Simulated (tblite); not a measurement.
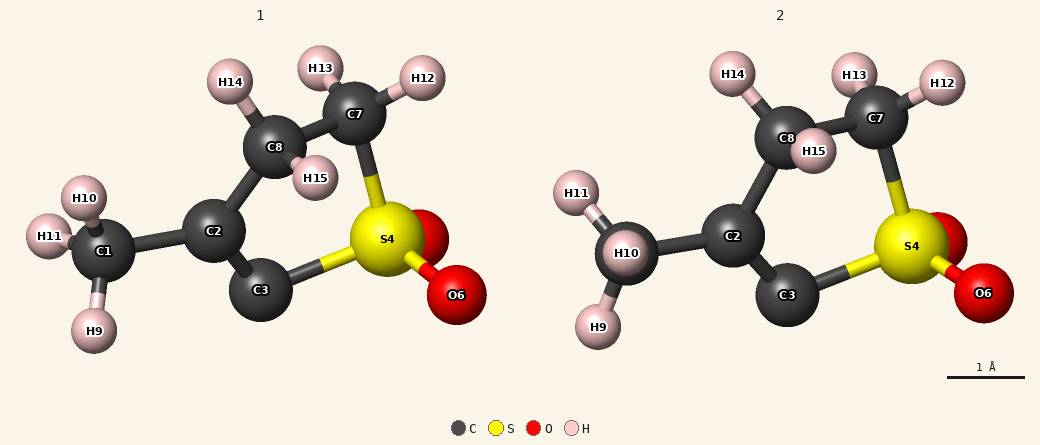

Two geometries of C₅H₇O₂S (multiplicity 2), drawn at one scale. One is the start of a relaxation, the other its converged end. A ball-and-stick model, seen from a free direction.

All numbers below come from GFN2-xTB geometry optimisation, gas phase in tblite. 

Which geometry has the lower energy?

Structure 2 is the relaxed one. Over 99 geometry steps the energy falls by 12.1 kcal/mol. The atom that moves furthest after the best rigid fit is an H atom (0.84 Å). By element the largest moves are H 0.84 Å, C 0.17 Å, S 0.11 Å, O 0.10 Å. Among the contacts that change: C–C 1.446 → 1.527 Å, O–S 1.492 → 1.433 Å, C–S 1.799 → 1.849 Å, C–C 1.522 → 1.492 Å. Bond angles that change, for instance: S–C–C 97.1° → 103.8°, C–C–C 123.5° → 117.1°, C–C–S 106.4° → 112.7°. Among other motions, torsion angles change about C–C by about 50°. The run took 0.5 s on 1 thread of Arm Neoverse V2, on a shared host.
